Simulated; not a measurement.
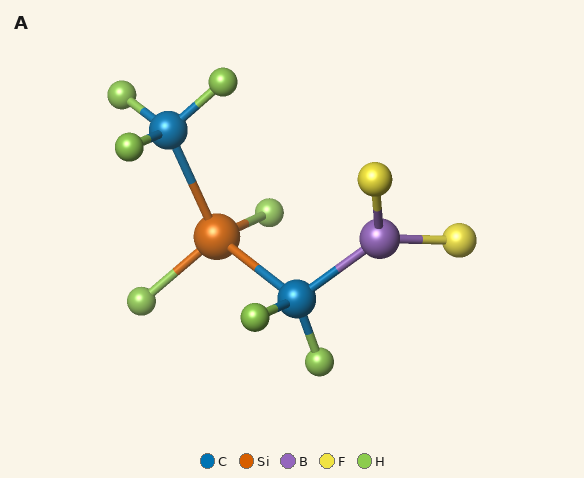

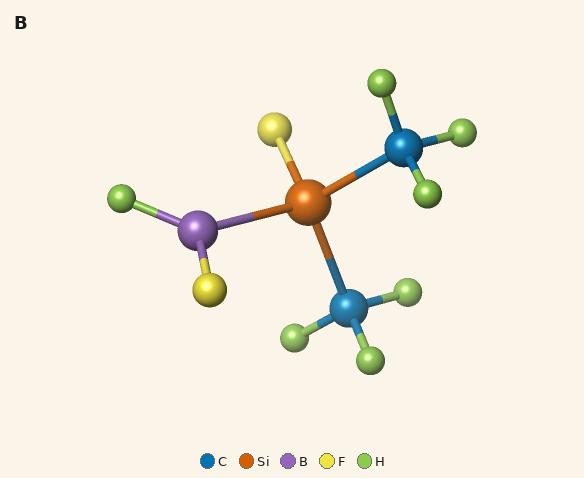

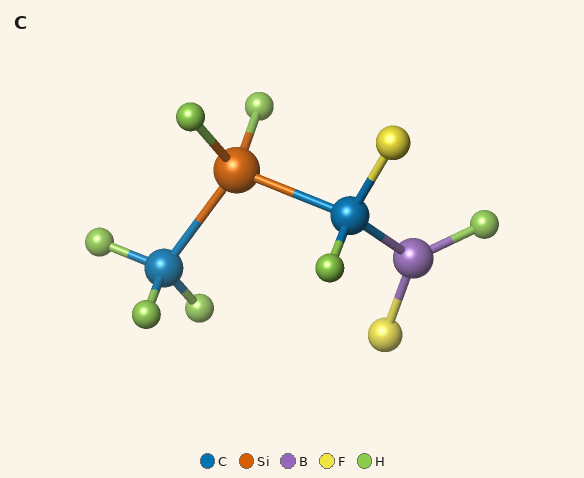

3 stationary structures of one formula. Geometries: PBE0-D4/def2-TZVP. Electronic energies: CCSD(T)/CBS (MP2 limit from def2-TZVPP and def2-QZVPP plus CCSD(T) − MP2), without zero-point energy. No frequency run is at hand to confirm each as a minimum. Each is one conformer, not always the lowest.

**Which structure is the most stable?**

A is lowest; B lies 17.3 kcal/mol above it, C lies 68.3 kcal/mol above it. A is `C[SiH2]CB(F)F`, B is `C[Si](C)(F)BF`, C is `C[SiH2][C@H](F)BF`.
